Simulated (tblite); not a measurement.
Geometry relaxation, with input and output: C4H9BCl2Si (part 1 of 2)

The run: geometry relaxation of C4H9BCl2Si. Method and program: GFN2-xTB geometry optimisation, gas phase (tblite 0.8.0).

It belongs to a series of runs on one base structure; here: H on C replaced by CH2SiH3.

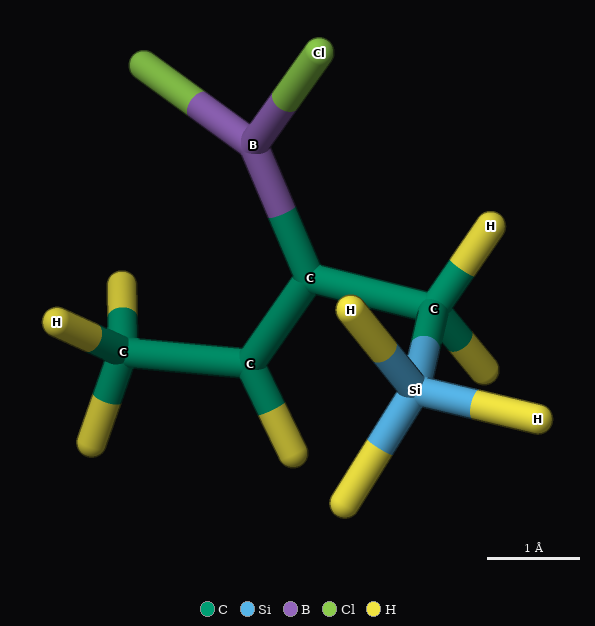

**Figure 1.** The input geometry (stick view, seen at a tilt).

### The input
```
{"job": {"kind": "relax", "xc": "GFN2-xTB", "basis": "xTB"}, "charge": 0, "multiplicity": 1}
C     -2.077500    -1.200000    -0.729900
C     -0.653000    -0.769100    -0.815800
C     -0.136500     0.381000    -0.310300
C      1.349400     0.605100    -0.396100
Si     2.208000    -0.212500     1.077300
B     -1.032100     1.502700     0.409700
Cl    -0.213300     2.770500     1.485100
Cl    -2.801300     1.802800     0.014900
H     -2.173900    -2.255600    -1.060100
H     -2.708900    -0.573700    -1.400600
H     -2.458500    -1.130500     0.314200
H      0.032700    -1.495400    -1.248800
H      1.756200     0.164900    -1.314400
H      1.604500     1.678400    -0.402600
H      3.655100     0.023300     0.970100
H      1.932000    -1.654100     1.070100
H      1.709900     0.374300     2.327300
```

The first line tells a small driver script what to run in tblite; the rest is the geometry in Å.

Launched with:
```bash
OMP_NUM_THREADS=1 python <driver script> task.json out
```

### Log
```
step      E/eV     max force
  0    -686.90961    1.842
  1    -687.05009    1.516
  2    -687.21301    0.709
  3    -687.23775    0.466
  4    -687.25285    0.272
  5    -687.25807    0.226
  6    -687.26168    0.112
  7    -687.26328    0.106
  8    -687.26456    0.087
  9    -687.26545    0.088
 10    -687.26616    0.059
 11    -687.26668    0.048
 12    -687.26711    0.051
 13    -687.26752    0.059
 14    -687.26798    0.057
 15    -687.26853    0.064
 16    -687.26915    0.069
 17    -687.26978    0.070
 18    -687.27043    0.066
 19    -687.27116    0.074
 20    -687.27198    0.095
 21    -687.27283    0.084
 22    -687.27358    0.063
 23    -687.27418    0.062
 24    -687.27471    0.052
 25    -687.27527    0.064
 26    -687.27595    0.065
 27    -687.27679    0.078
 28    -687.27774    0.090
 29    -687.27868    0.092
 30    -687.27954    0.096
 31    -687.28040    0.069
 32    -687.28133    0.079
 33    -687.28222    0.070
 34    -687.28282    0.050
 35    -687.28313    0.036
 36    -687.28336    0.036
 37    -687.28360    0.041
 38    -687.28382    0.035
 39    -687.28400    0.038
 40    -687.28411    0.020
 41    -687.28418    0.018
 42    -687.28423    0.017
 43    -687.28426    0.014
 44    -687.28429    0.012
 45    -687.28431    0.009
```

### Trajectory as extended XYZ (Å, eV, eV/Å), 28 of the 46 frames kept, from step=0 to step=45
```
17
Properties=species:S:1:pos:R:3:forces:R:3 step=0 energy=-686.90961
C    -2.0775   -1.2000   -0.7299   -0.4730  -0.3860  -0.0980
C    -0.6530   -0.7691   -0.8158    0.2240   0.4430   0.5050
C    -0.1365    0.3810   -0.3103   -0.9230   0.3720   0.2460
C     1.3494    0.6051   -0.3961    0.0010   0.3570  -0.2080
Si    2.2080   -0.2125    1.0773    0.2370  -0.0480   0.5360
B    -1.0321    1.5027    0.4097    0.1280   0.6120  -0.2920
Cl   -0.2133    2.7705    1.4851   -0.8830  -1.2540  -1.0210
Cl   -2.8013    1.8028    0.0149    1.7320  -0.2780   0.5390
H    -2.1739   -2.2556   -1.0601    0.0180   0.6540   0.1980
H    -2.7089   -0.5737   -1.4006    0.3520  -0.4210   0.5870
H    -2.4585   -1.1305    0.3142    0.1640   0.0850  -0.8200
H     0.0327   -1.4954   -1.2488   -0.0880   0.2290  -0.0570
H     1.7562    0.1649   -1.3144   -0.2040   0.1250   0.0920
H     1.6045    1.6784   -0.4026   -0.2380  -0.4230  -0.0520
H     3.6551    0.0233    0.9701   -0.0920  -0.0360  -0.0280
H     1.9320   -1.6541    1.0701    0.0050   0.0520  -0.0330
H     1.7099    0.3743    2.3273    0.0400  -0.0840  -0.0950
17
Properties=species:S:1:pos:R:3:forces:R:3 step=2 energy=-687.21301
C    -2.0848   -1.2108   -0.7335    0.6510   0.2660   0.0440
C    -0.6560   -0.7581   -0.7910   -0.0070   0.4260   0.2340
C    -0.1707    0.4112   -0.2952    0.2890  -0.5370  -0.3610
C     1.3388    0.6132   -0.3975   -0.3060  -0.3500   0.3820
Si    2.2177   -0.2136    1.1000   -0.1540   0.0370  -0.3040
B    -1.0241    1.5373    0.3911    0.3110  -0.2670  -0.3790
Cl   -0.2655    2.6961    1.4244    0.0040  -0.0420  -0.0030
Cl   -2.6989    1.7867    0.0472    0.0580  -0.0490   0.0900
H    -2.1737   -2.2291   -1.0523   -0.0110  -0.5150  -0.1700
H    -2.6936   -0.5943   -1.3712   -0.2810   0.2400  -0.2330
H    -2.4530   -1.1256    0.2732   -0.2620   0.0620   0.3720
H     0.0265   -1.4769   -1.2499   -0.0690   0.3550   0.1280
H     1.7431    0.1719   -1.3111   -0.2330   0.0250   0.0210
H     1.5919    1.6632   -0.4064   -0.0330   0.2720  -0.0320
H     3.6517    0.0213    0.9686    0.0930   0.0020  -0.0100
H     1.9324   -1.6511    1.0683    0.0070   0.0200  -0.0010
H     1.7112    0.3706    2.3254   -0.0570   0.0570   0.2230
17
Properties=species:S:1:pos:R:3:forces:R:3 step=3 energy=-687.23775
C    -2.0777   -1.2081   -0.7331    0.2140   0.1120   0.0310
C    -0.6552   -0.7517   -0.7876   -0.0940  -0.2040  -0.0680
C    -0.1684    0.4041   -0.2997    0.3380   0.1140  -0.0280
C     1.3354    0.6095   -0.3932   -0.1170  -0.1160   0.1820
Si    2.2161   -0.2132    1.0968   -0.0970   0.0380  -0.1380
B    -1.0201    1.5342    0.3862    0.2600  -0.2130  -0.3230
Cl   -0.2657    2.6951    1.4240    0.0010  -0.0800  -0.0370
Cl   -2.6976    1.7859    0.0485    0.0930  -0.0600   0.0820
H    -2.1737   -2.2348   -1.0542    0.0530  -0.2070  -0.0760
H    -2.6968   -0.5916   -1.3738   -0.1240   0.1050  -0.0940
H    -2.4561   -1.1248    0.2773   -0.1660   0.0450   0.1670
H     0.0256   -1.4725   -1.2484   -0.0660   0.3420   0.1280
H     1.7401    0.1722   -1.3107   -0.2220   0.0270   0.0590
H     1.5913    1.6660   -0.4068   -0.0980   0.0660  -0.0120
H     3.6528    0.0213    0.9684    0.0470  -0.0020  -0.0130
H     1.9324   -1.6508    1.0683    0.0050   0.0130  -0.0030
H     1.7105    0.3713    2.3280   -0.0270   0.0210   0.1450
17
Properties=species:S:1:pos:R:3:forces:R:3 step=5 energy=-687.25807
C    -2.0719   -1.2058   -0.7320   -0.2190  -0.0520   0.0180
C    -0.6569   -0.7501   -0.7843   -0.0540  -0.0390  -0.0370
C    -0.1597    0.4037   -0.3033    0.0320   0.0300   0.0050
C     1.3311    0.6066   -0.3858    0.1180   0.0880  -0.0480
Si    2.2128   -0.2115    1.0939    0.0170   0.0250   0.1030
B    -1.0060    1.5268    0.3680    0.0790  -0.0280  -0.1030
Cl   -0.2693    2.6849    1.4173    0.1020  -0.0070   0.0130
Cl   -2.6844    1.7808    0.0554   -0.0140  -0.0810   0.0070
H    -2.1706   -2.2412   -1.0568    0.0860   0.0880   0.0240
H    -2.7009   -0.5886   -1.3753    0.0270  -0.0250   0.0220
H    -2.4637   -1.1219    0.2811   -0.0520   0.0130  -0.0380
H     0.0241   -1.4557   -1.2434    0.1070   0.0490  -0.0080
H     1.7271    0.1740   -1.3072   -0.1160  -0.0180   0.0160
H     1.5848    1.6671   -0.4075   -0.0920  -0.0230   0.0200
H     3.6543    0.0210    0.9675   -0.0320  -0.0050  -0.0160
H     1.9327   -1.6498    1.0679   -0.0020   0.0110  -0.0070
H     1.7095    0.3716    2.3348    0.0150  -0.0270   0.0290
17
Properties=species:S:1:pos:R:3:forces:R:3 step=7 energy=-687.26328
C    -2.0784   -1.2065   -0.7307    0.0080   0.0230   0.0020
C    -0.6604   -0.7497   -0.7841    0.0030  -0.0050  -0.0230
C    -0.1556    0.4029   -0.3055   -0.0460  -0.0220  -0.0020
C     1.3342    0.6085   -0.3845   -0.0020  -0.0160  -0.0080
Si    2.2126   -0.2095    1.0979    0.0170   0.0040   0.0520
B    -0.9975    1.5244    0.3570   -0.0290   0.0820   0.0390
Cl   -0.2651    2.6803    1.4149    0.1060  -0.0020  -0.0040
Cl   -2.6796    1.7742    0.0583   -0.0150  -0.0740  -0.0110
H    -2.1653   -2.2400   -1.0567    0.0300   0.0210   0.0160
H    -2.7018   -0.5885   -1.3752   -0.0210  -0.0110  -0.0150
H    -2.4699   -1.1202    0.2809   -0.0580   0.0000  -0.0110
H     0.0293   -1.4475   -1.2422    0.0460  -0.0200  -0.0150
H     1.7169    0.1733   -1.3061    0.0020  -0.0380  -0.0550
H     1.5779    1.6680   -0.4068   -0.0300   0.0530   0.0080
H     3.6532    0.0207    0.9663   -0.0180   0.0010  -0.0080
H     1.9326   -1.6486    1.0674   -0.0040   0.0230  -0.0030
H     1.7099    0.3704    2.3393    0.0080  -0.0170   0.0400
17
Properties=species:S:1:pos:R:3:forces:R:3 step=8 energy=-687.26456
C    -2.0806   -1.2062   -0.7303    0.0780   0.0370  -0.0090
C    -0.6614   -0.7501   -0.7851    0.0260   0.0100  -0.0060
C    -0.1556    0.4022   -0.3060   -0.0350   0.0010   0.0080
C     1.3354    0.6089   -0.3847   -0.0500  -0.0330   0.0030
Si    2.2130   -0.2089    1.1007   -0.0070   0.0060  -0.0030
B    -0.9962    1.5258    0.3553   -0.0270   0.0570   0.0480
Cl   -0.2605    2.6795    1.4146    0.0840  -0.0060  -0.0190
Cl   -2.6795    1.7703    0.0585   -0.0010  -0.0570  -0.0020
H    -2.1628   -2.2388   -1.0562    0.0050  -0.0160   0.0070
H    -2.7025   -0.5888   -1.3756   -0.0340  -0.0050  -0.0270
H    -2.4732   -1.1198    0.2806   -0.0500   0.0010  -0.0050
H     0.0323   -1.4461   -1.2424    0.0010  -0.0180  -0.0050
H     1.7142    0.1719   -1.3074    0.0230  -0.0200  -0.0370
H     1.5752    1.6697   -0.4063   -0.0150   0.0280  -0.0030
H     3.6523    0.0206    0.9657    0.0030   0.0050  -0.0040
H     1.9325   -1.6477    1.0672   -0.0040   0.0200   0.0010
H     1.7103    0.3695    2.3415    0.0030  -0.0090   0.0520
17
Properties=species:S:1:pos:R:3:forces:R:3 step=10 energy=-687.26616
C    -2.0805   -1.2045   -0.7304    0.0400   0.0060  -0.0190
C    -0.6610   -0.7499   -0.7865    0.0160   0.0190   0.0170
C    -0.1571    0.4021   -0.3059    0.0070   0.0350   0.0140
C     1.3347    0.6084   -0.3853   -0.0430  -0.0050  -0.0020
Si    2.2128   -0.2074    1.1036   -0.0330   0.0230  -0.0430
B    -0.9955    1.5298    0.3555    0.0040  -0.0240   0.0250
Cl   -0.2502    2.6784    1.4131    0.0440   0.0050  -0.0270
Cl   -2.6795    1.7627    0.0588    0.0030  -0.0140   0.0210
H    -2.1595   -2.2378   -1.0550   -0.0100  -0.0220   0.0030
H    -2.7047   -0.5899   -1.3774   -0.0060  -0.0170  -0.0220
H    -2.4795   -1.1192    0.2793   -0.0060   0.0070  -0.0280
H     0.0358   -1.4452   -1.2428   -0.0420   0.0000   0.0090
H     1.7119    0.1696   -1.3101    0.0160   0.0180   0.0260
H     1.5708    1.6719   -0.4059   -0.0040  -0.0380  -0.0170
H     3.6515    0.0208    0.9649    0.0120   0.0100   0.0010
H     1.9321   -1.6456    1.0671   -0.0060   0.0080   0.0060
H     1.7110    0.3678    2.3471    0.0080  -0.0100   0.0360
17
Properties=species:S:1:pos:R:3:forces:R:3 step=12 energy=-687.26711
C    -2.0785   -1.2035   -0.7317   -0.0410  -0.0260  -0.0150
C    -0.6601   -0.7484   -0.7861   -0.0260   0.0030   0.0110
C    -0.1581    0.4040   -0.3051    0.0080   0.0020  -0.0030
C     1.3319    0.6079   -0.3859    0.0180   0.0180   0.0010
Si    2.2109   -0.2050    1.1034   -0.0080   0.0170   0.0010
B    -0.9950    1.5310    0.3575    0.0140  -0.0400   0.0120
Cl   -0.2410    2.6780    1.4102    0.0160   0.0180  -0.0220
Cl   -2.6790    1.7571    0.0607   -0.0010   0.0110   0.0400
H    -2.1581   -2.2382   -1.0539    0.0020  -0.0030   0.0020
H    -2.7061   -0.5919   -1.3799    0.0250  -0.0230  -0.0200
H    -2.4836   -1.1182    0.2762    0.0200   0.0130  -0.0320
H     0.0353   -1.4449   -1.2426   -0.0290   0.0100   0.0100
H     1.7116    0.1692   -1.3101    0.0010   0.0160   0.0330
H     1.5680    1.6710   -0.4069    0.0080  -0.0190  -0.0200
H     3.6514    0.0216    0.9645   -0.0170   0.0100   0.0020
H     1.9314   -1.6436    1.0674   -0.0070   0.0100   0.0050
H     1.7122    0.3659    2.3525    0.0180  -0.0180  -0.0050
17
Properties=species:S:1:pos:R:3:forces:R:3 step=13 energy=-687.26752
C    -2.0782   -1.2036   -0.7328   -0.0510  -0.0270  -0.0100
C    -0.6603   -0.7476   -0.7855   -0.0360  -0.0090   0.0010
C    -0.1584    0.4048   -0.3048   -0.0020  -0.0210  -0.0080
C     1.3308    0.6080   -0.3859    0.0320   0.0160   0.0070
Si    2.2098   -0.2035    1.1030    0.0100   0.0030   0.0250
B    -0.9945    1.5304    0.3588    0.0100  -0.0230   0.0120
Cl   -0.2367    2.6782    1.4082    0.0050   0.0210  -0.0190
Cl   -2.6787    1.7550    0.0627    0.0000   0.0170   0.0470
H    -2.1575   -2.2388   -1.0535    0.0070  -0.0040  -0.0020
H    -2.7061   -0.5933   -1.3816    0.0250  -0.0170  -0.0290
H    -2.4848   -1.1175    0.2740    0.0160   0.0140  -0.0160
H     0.0341   -1.4444   -1.2422   -0.0150   0.0080   0.0060
H     1.7116    0.1696   -1.3092    0.0010   0.0020   0.0160
H     1.5671    1.6701   -0.4079    0.0140   0.0130  -0.0180
H     3.6509    0.0223    0.9643   -0.0270   0.0110   0.0010
H     1.9308   -1.6425    1.0676   -0.0080   0.0140   0.0030
H     1.7132    0.3647    2.3548    0.0180  -0.0170  -0.0160
17
Properties=species:S:1:pos:R:3:forces:R:3 step=15 energy=-687.26853
C    -2.0798   -1.2050   -0.7360   -0.0150  -0.0030   0.0010
C    -0.6629   -0.7464   -0.7844   -0.0160  -0.0220  -0.0220
C    -0.1589    0.4054   -0.3045   -0.0140  -0.0430   0.0000
C     1.3297    0.6089   -0.3854    0.0170  -0.0010   0.0120
Si    2.2077   -0.1998    1.1036    0.0290  -0.0270   0.0380
B    -0.9925    1.5279    0.3629   -0.0030   0.0250   0.0080
Cl   -0.2257    2.6802    1.4021   -0.0180   0.0180  -0.0160
Cl   -2.6780    1.7509    0.0709    0.0060   0.0200   0.0610
H    -2.1558   -2.2410   -1.0527    0.0050  -0.0210  -0.0090
H    -2.7050   -0.5977   -1.3883    0.0010  -0.0010  -0.0510
H    -2.4875   -1.1146    0.2683   -0.0170   0.0110   0.0270
H     0.0302   -1.4430   -1.2409    0.0170  -0.0110  -0.0120
H     1.7120    0.1702   -1.3063    0.0100  -0.0300  -0.0230
H     1.5657    1.6695   -0.4116    0.0180   0.0600  -0.0060
H     3.6484    0.0247    0.9641   -0.0150   0.0150  -0.0020
H     1.9290   -1.6388    1.0684   -0.0090   0.0070  -0.0010
H     1.7166    0.3606    2.3599    0.0050   0.0010  -0.0070
17
Properties=species:S:1:pos:R:3:forces:R:3 step=17 energy=-687.26978
C    -2.0836   -1.2073   -0.7403    0.0320   0.0210   0.0040
C    -0.6673   -0.7465   -0.7846    0.0360  -0.0120  -0.0220
C    -0.1602    0.4036   -0.3037    0.0020  -0.0100   0.0200
C     1.3297    0.6105   -0.3842   -0.0170  -0.0110  -0.0050
Si    2.2067   -0.1968    1.1067    0.0060  -0.0190  -0.0050
B    -0.9899    1.5259    0.3686   -0.0010   0.0360  -0.0130
Cl   -0.2124    2.6846    1.3929   -0.0320   0.0170  -0.0070
Cl   -2.6770    1.7471    0.0867    0.0020   0.0180   0.0680
H    -2.1533   -2.2453   -1.0521   -0.0120  -0.0140   0.0010
H    -2.7034   -0.6039   -1.4010   -0.0180  -0.0050  -0.0380
H    -2.4923   -1.1100    0.2626   -0.0450   0.0040   0.0210
H     0.0264   -1.4421   -1.2402    0.0330  -0.0300  -0.0330
H     1.7130    0.1689   -1.3037    0.0070  -0.0340  -0.0160
H     1.5652    1.6723   -0.4168   -0.0010   0.0170   0.0110
H     3.6442    0.0293    0.9636    0.0330   0.0190  -0.0030
H     1.9258   -1.6337    1.0694   -0.0100  -0.0240  -0.0040
H     1.7213    0.3555    2.3663   -0.0160   0.0280   0.0220
17
Properties=species:S:1:pos:R:3:forces:R:3 step=18 energy=-687.27043
C    -2.0853   -1.2082   -0.7423    0.0370   0.0210   0.0010
C    -0.6687   -0.7470   -0.7854    0.0490  -0.0040  -0.0110
C    -0.1608    0.4022   -0.3028    0.0160   0.0110   0.0180
C     1.3297    0.6112   -0.3838   -0.0200  -0.0120  -0.0140
Si    2.2066   -0.1958    1.1084   -0.0090  -0.0020  -0.0240
B    -0.9886    1.5258    0.3711    0.0050   0.0210  -0.0240
Cl   -0.2068    2.6875    1.3881   -0.0300   0.0210   0.0010
Cl   -2.6765    1.7460    0.0967   -0.0070   0.0140   0.0640
H    -2.1522   -2.2477   -1.0518   -0.0190   0.0060   0.0120
H    -2.7029   -0.6072   -1.4086   -0.0110  -0.0160  -0.0140
H    -2.4958   -1.1075    0.2603   -0.0430   0.0020  -0.0090
H     0.0255   -1.4425   -1.2409    0.0290  -0.0260  -0.0360
H     1.7137    0.1672   -1.3027   -0.0020  -0.0230   0.0030
H     1.5650    1.6743   -0.4192   -0.0140  -0.0270   0.0160
H     3.6429    0.0321    0.9633    0.0470   0.0170  -0.0020
H     1.9239   -1.6318    1.0698   -0.0090  -0.0350  -0.0040
H     1.7234    0.3536    2.3698   -0.0200   0.0330   0.0240
17
Properties=species:S:1:pos:R:3:forces:R:3 step=20 energy=-687.27198
C    -2.0871   -1.2092   -0.7469    0.0170   0.0040  -0.0090
C    -0.6691   -0.7485   -0.7876    0.0300   0.0030   0.0150
C    -0.1615    0.3995   -0.3000    0.0240   0.0300  -0.0150
C     1.3288    0.6119   -0.3836    0.0040  -0.0190  -0.0080
Si    2.2061   -0.1938    1.1114   -0.0120   0.0230  -0.0190
B    -0.9853    1.5267    0.3754    0.0100  -0.0190  -0.0270
Cl   -0.1965    2.6954    1.3771   -0.0090   0.0310   0.0140
Cl   -2.6759    1.7445    0.1241   -0.0310  -0.0030   0.0420
H    -2.1512   -2.2523   -1.0501   -0.0170   0.0440   0.0340
H    -2.7016   -0.6161   -1.4261    0.0220  -0.0300   0.0380
H    -2.5061   -1.1016    0.2535   -0.0110   0.0060  -0.0760
H     0.0251   -1.4448   -1.2447    0.0050   0.0090  -0.0220
H     1.7151    0.1621   -1.3003   -0.0220   0.0030   0.0290
H     1.5638    1.6766   -0.4236   -0.0280  -0.0890   0.0180
H     3.6425    0.0396    0.9625    0.0250   0.0030   0.0040
H     1.9190   -1.6296    1.0705    0.0040  -0.0210  -0.0020
H     1.7269    0.3514    2.3786   -0.0120   0.0240  -0.0160
17
Properties=species:S:1:pos:R:3:forces:R:3 step=22 energy=-687.27358
C    -2.0866   -1.2094   -0.7526   -0.0030  -0.0090  -0.0110
C    -0.6676   -0.7497   -0.7889   -0.0180   0.0010   0.0120
C    -0.1612    0.3982   -0.2985   -0.0050   0.0090  -0.0380
C     1.3276    0.6105   -0.3833    0.0220  -0.0350   0.0180
Si    2.2053   -0.1905    1.1136    0.0180  -0.0030   0.0200
B    -0.9813    1.5273    0.3783   -0.0070  -0.0150   0.0040
Cl   -0.1864    2.7055    1.3657    0.0070   0.0210   0.0060
Cl   -2.6765    1.7424    0.1571   -0.0310  -0.0300   0.0170
H    -2.1513   -2.2548   -1.0459    0.0050   0.0170   0.0260
H    -2.6990   -0.6274   -1.4428    0.0350   0.0050   0.0280
H    -2.5183   -1.0945    0.2412    0.0140   0.0260  -0.0550
H     0.0249   -1.4462   -1.2504   -0.0080   0.0410   0.0020
H     1.7152    0.1564   -1.2962   -0.0160  -0.0030   0.0030
H     1.5608    1.6739   -0.4271   -0.0080  -0.0470   0.0140
H     3.6434    0.0478    0.9621   -0.0270  -0.0130   0.0110
H     1.9143   -1.6283    1.0710    0.0230   0.0250   0.0020
H     1.7297    0.3509    2.3867   -0.0020   0.0120  -0.0620
```

Run time: the GFN2-xTB geometry optimisation behind this (17 atoms in its input) took 0.72 s on one thread of Arm Neoverse N1, with a peak memory of 0.18 GiB. The host was shared, so the time is rough.
